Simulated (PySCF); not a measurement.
## NMR shielding calculation, with input and output: C2H6F4O3Si3

The run: NMR shielding calculation of C2H6F4O3Si3, SMILES C[Si@@]1(F)O[Si](F)(F)O[Si@@](C)(F)O1. Method and program: GIAO PW91/pcSseg-1 NMR shielding, non-relativistic, IEF-PCM dichloromethane (PySCF 2.14.0).

The geometry comes from this level: GFN2-xTB. Figures and captions count atoms from 1; the log counts them from 0 in places.

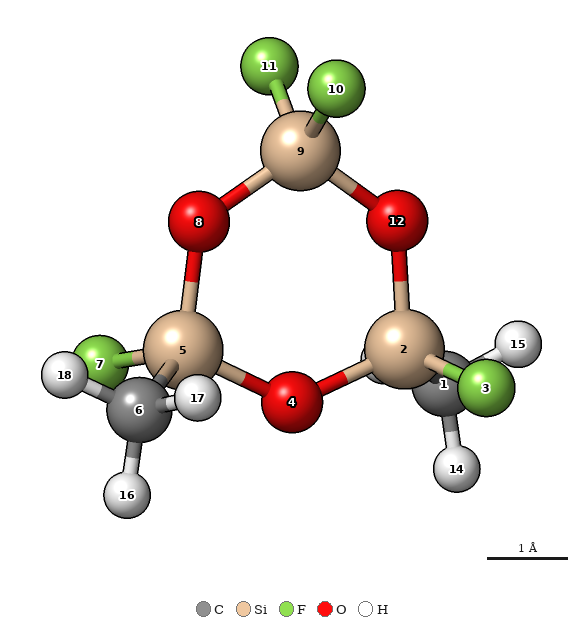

The structure (ball-and-stick view, seen at a tilt; atoms are numbered from 1 in the order of the input).

### Summary

```json
{"quantity": "outcome", "value": "converged"}
{"quantity": "total energy", "value": "−1573.612616 hartree"}
{"quantity": "HOMO", "value": "−8.26 eV"}
{"quantity": "LUMO", "value": "−0.46 eV"}
{"quantity": "dipole moment", "value": "2.61 D"}
{"quantity": "isotropic shielding, C", "value": "186.1 ppm"}
{"quantity": "isotropic shielding, Si", "value": "377.8 to 434.1 ppm"}
{"quantity": "isotropic shielding, F", "value": "296.1 to 321.4 ppm"}
{"quantity": "isotropic shielding, O", "value": "208.8 to 226.7 ppm"}
{"quantity": "isotropic shielding, H", "value": "31.0 to 31.2 ppm"}
{"quantity": "hardware", "value": "1 CPU thread, shared host"}
{"quantity": "wall time", "value": "49 s"}
{"quantity": "peak memory", "value": "1.1 GiB"}
```

### Input
```
{"job": {"xc": "PW91", "basis": "pcSseg-1", "solvent": "dichloromethane", "grid": 3, "kind": "nmr", "pop": false}, "charge": 0, "multiplicity": 1}
C      2.244135    -1.764077    -1.083119
Si     1.219951    -0.869827     0.206986
F      1.333895    -1.471933     1.688925
O     -0.367257    -0.905768    -0.111822
Si    -1.457829     0.279777    -0.276447
C     -2.932525     0.079592     0.862865
F     -1.814428     0.267497    -1.839976
O     -0.718045     1.712341    -0.048409
Si     0.817853     2.014653     0.268785
F      0.897949     2.810441     1.633803
F      1.429834     2.925506    -0.870839
O      1.690115     0.680606     0.370282
H      2.085886    -1.362724    -2.079834
H      1.989206    -2.818304    -1.104800
H      3.301825    -1.683321    -0.853887
H     -3.429570    -0.866738     0.677195
H     -2.645665     0.106194     1.910034
H     -3.654090     0.872402     0.693597
```

The first line tells a small driver script what to run in PySCF; the rest is the geometry in Å.

Run as:
```bash
OMP_NUM_THREADS=1 python <driver script> task.json out
```

### Output
```
coarse grid: 18368 points
cycle   1  E = -1572.9039051437  dE =  1.993e+00  |g| = 1.824e+00  |ddm| = 4.424e+00
cycle   2  E = -1571.7763153746  dE =  1.128e+00  |g| = 3.136e+00  |ddm| = 3.060e+00
cycle   3  E = -1573.4463839125  dE = -1.670e+00  |g| = 2.057e-01  |ddm| = 2.103e+00
cycle   4  E = -1573.4530059734  dE = -6.622e-03  |g| = 1.186e-01  |ddm| = 2.369e-01
cycle   5  E = -1573.4559220604  dE = -2.916e-03  |g| = 2.627e-02  |ddm| = 8.159e-02
cycle   6  E = -1573.4560305279  dE = -1.085e-04  |g| = 6.779e-03  |ddm| = 1.862e-02
cycle   7  E = -1573.4560379476  dE = -7.420e-06  |g| = 2.443e-03  |ddm| = 5.240e-03
final grid: 243920 points
cycle   8  E = -1573.6125627837  dE = -3.805e-05  |g| = 1.705e-02  |ddm| = 2.769e-02
cycle   9  E = -1573.6124239337  dE =  1.388e-04  |g| = 3.223e-02  |ddm| = 2.905e-02
cycle  10  E = -1573.6126155512  dE = -1.916e-04  |g| = 2.040e-03  |ddm| = 1.969e-02
cycle  11  E = -1573.6126162816  dE = -7.304e-07  |g| = 4.835e-04  |ddm| = 1.440e-03
cycle  12  E = -1573.6126163214  dE = -3.983e-08  |g| = 1.691e-04  |ddm| = 4.230e-04
cycle  13  E = -1573.6126163259  dE = -4.527e-09  |g| = 4.145e-05  |ddm| = 1.231e-04
cycle  14  E = -1573.6126163262  dE = -2.633e-10  |g| = 1.400e-05  |ddm| = 3.434e-05
```

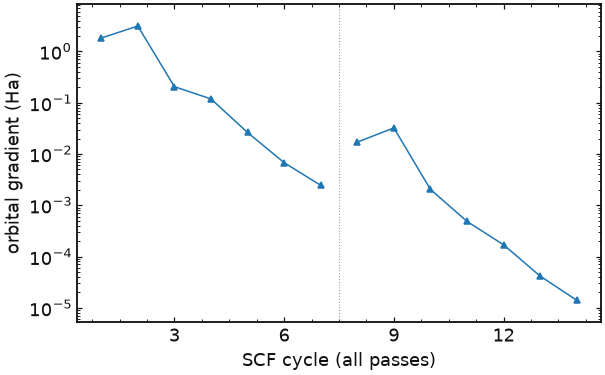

Convergence of the self-consistent field: orbital gradient against the SCF cycle. The dotted line marks the change from a coarse to the final integration grid. The first 7 cycles use a coarse grid, the final grid takes over at cycle 8, and the field converges after 14 cycles in all.

```
converged SCF energy = -1573.6126163262

GIAO shielding tensors (ppm)
atom      isotropic    diamagn.    paramagn.     s11        s22        s33       span
  0 C      186.071     256.000     -69.929    179.118    181.739    197.355     18.237
  1 Si     377.838     885.827    -507.990    337.138    356.208    440.167    103.028
  2 F      296.202     471.331    -175.129    248.293    264.097    376.214    127.921
  3 O      208.835     406.584    -197.749    170.424    196.006    260.074     89.650
  4 Si     377.816     885.851    -508.035    337.190    356.009    440.250    103.059
  5 C      186.087     256.003     -69.916    179.223    181.751    197.286     18.064
  6 F      296.146     471.396    -175.250    248.218    264.096    376.123    127.905
  7 O      226.690     403.986    -177.296    194.961    216.219    268.891     73.929
  8 Si     434.061     884.304    -450.243    431.228    432.033    438.924      7.695
  9 F      321.348     468.234    -146.885    277.737    282.841    403.467    125.729
 10 F      321.374     468.252    -146.878    277.781    282.813    403.528    125.747
 11 O      226.560     403.991    -177.431    195.036    216.045    268.601     73.564
 12 H       31.041      32.714      -1.673     26.289     29.636     37.199     10.911
 13 H       31.177      29.622       1.555     26.425     28.301     38.806     12.381
 14 H       31.160      28.127       3.033     26.344     28.334     38.802     12.458
 15 H       31.173      29.813       1.360     26.395     28.378     38.744     12.350
 16 H       31.043      32.605      -1.562     26.305     29.613     37.213     10.909
 17 H       31.164      27.998       3.165     26.370     28.262     38.858     12.488
```

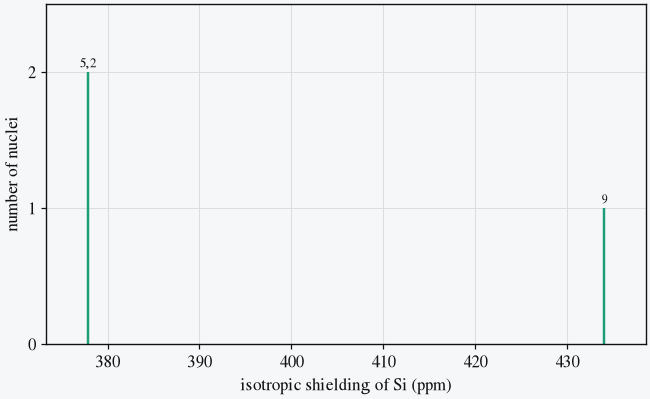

Isotropic shieldings of the silicon nuclei in this fixed geometry, labelled by atom number; shielding grows to the right, so chemical shift grows to the left. The least shielded is Si5 (377.8 ppm), the most shielded Si9 (434.1 ppm).

Hardware used: one thread of Arm Neoverse V1. The machine was shared with other jobs.
